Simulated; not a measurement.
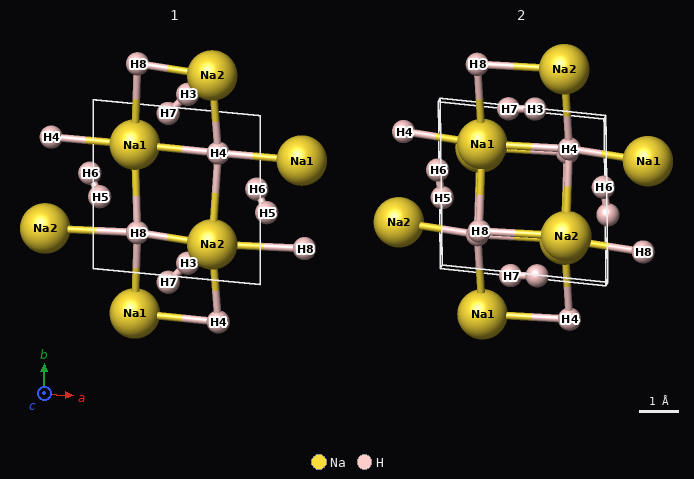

Two geometries of a crystal of NaH$_{3}$ (a generated structure, set up in P1) (coarse preliminary run), drawn at one scale. One is the start of a relaxation, the other its converged end. Style: ball-and-stick. Shown: the cell of the calculation, reduced to other axes, along the c axis. Lengths and directions refer to the drawn axes.

These are results of DFT PBE, scalar-relativistic, plane waves, PAW, not measurements. Set-up: plane-wave cutoff 420 eV; k-point mesh 4 × 4 × 4; occupations gaussian; smearing width 0.1 eV; no spin polarisation; cell and atoms relaxed; force threshold 0.025 eV/Å; at most 60 steps.

Q: Which geometry has the lower energy?

A: Structure 2 is the relaxed one. The largest move relative to the cell is that of H3, 0.35 Å roughly along [0 −3 1]. Largest moves by element: H 0.35 Å, Na 0.23 Å. The drawn cell changes as follows: a 4.570 → 4.541 Å (−0.6 %), b 4.580 → 4.543 Å (−0.8 %), c 6.695 → 6.599 Å (−1.4 %), α 72.0° → 70.6°, β 71.3° → 70.8°, γ 89.2° → 90.0°; the volume changes by −4.3 %. Among the contacts that change: Na2–H8 2.048 → 2.293 Å, Na2–H8 (another image) 2.529 → 2.291 Å, Na1–Na2 3.430 → 3.206 Å, Na2–H4 2.444 → 2.293 Å. Bond angles that change, for instance: Na1–H4–Na1 177.7° → 164.0°, H4–Na1–H4 177.7° → 164.0°, Na1–H8–Na2 96.3° → 89.0°. The space group, which depends on the tolerance, stays P1 (No. 1). After 8 accepted moves (11 points after the start) the energy has fallen by 29.2 meV per atom. The largest force component goes from 3 to 0.017 eV/Å. Pressure: 1.21 GPa at the start and 0.00 GPa at the end. The line search rejected the trial steps at points 5, 8 of the run, counted from 0. The SCF was repeated once at an unchanged geometry on a basis and grid sized afresh for the cell, which shifted the energy by 0.4 meV per atom at most.

Cost: the PBE cell relaxation behind this (8 atoms in its input) took 27 s (wall time) on 4 threads of Arm Neoverse V1, with a peak memory of 0.41 GiB. Command: `dft run input.yaml --threads 4 --pin off --max-ram 8192MiB --backend cpu --events-out ev --progress --plain --runs-dir out`. The host was shared, and the program was a development build.
